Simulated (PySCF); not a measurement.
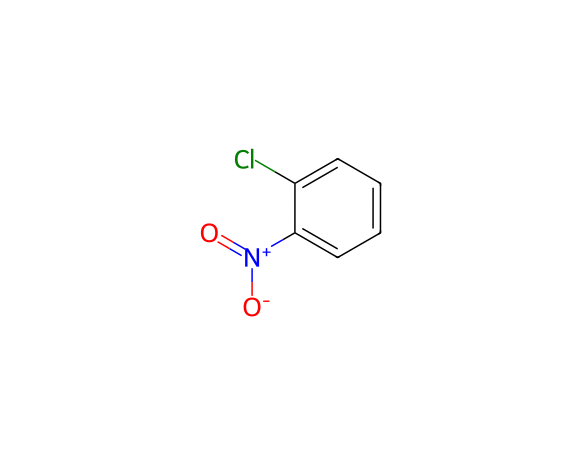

Structural formula above. Computed geometry: PBE0-D3(BJ)/def2-TZVP optimisation. No frequency run is at hand to confirm it as a minimum.

Describe the 3D structure.

Formula C₆H₄ClNO₂. Its SMILES string is `O=[N+]([O-])c1ccccc1Cl`. Independent rings (smallest set): 1 of 6 members, 1 of them aromatic. Among its groups: C–Cl bond. This geometry has C1 symmetry. Coordination: 1 N trigonal planar; 6 C trigonal planar.

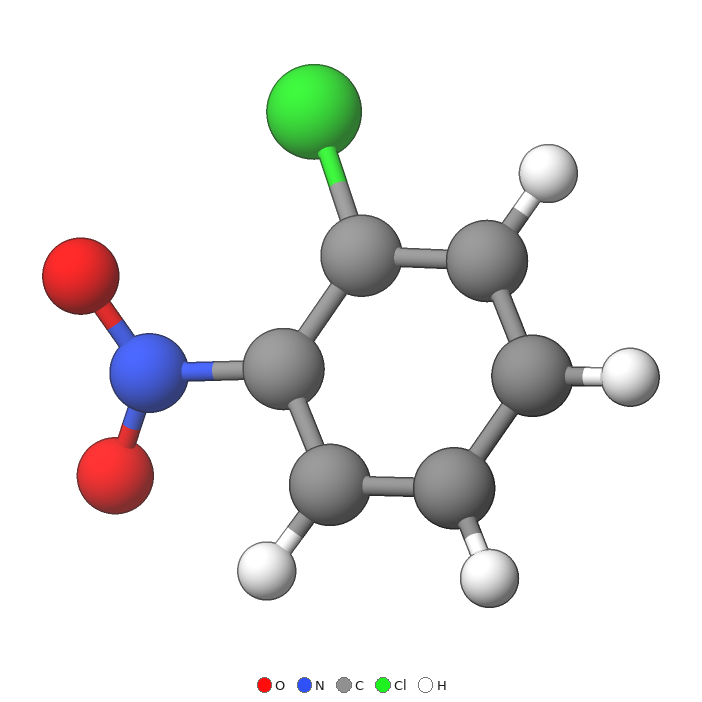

Timing: the PBE0-D3(BJ)/def2-TZVP geometry optimisation behind this (14 atoms in its input) needed 5.1 min of wall time on 2 threads of AMD EPYC 7R13, with a peak memory of 2.2 GiB. The host was shared with other jobs, which can slow a run.
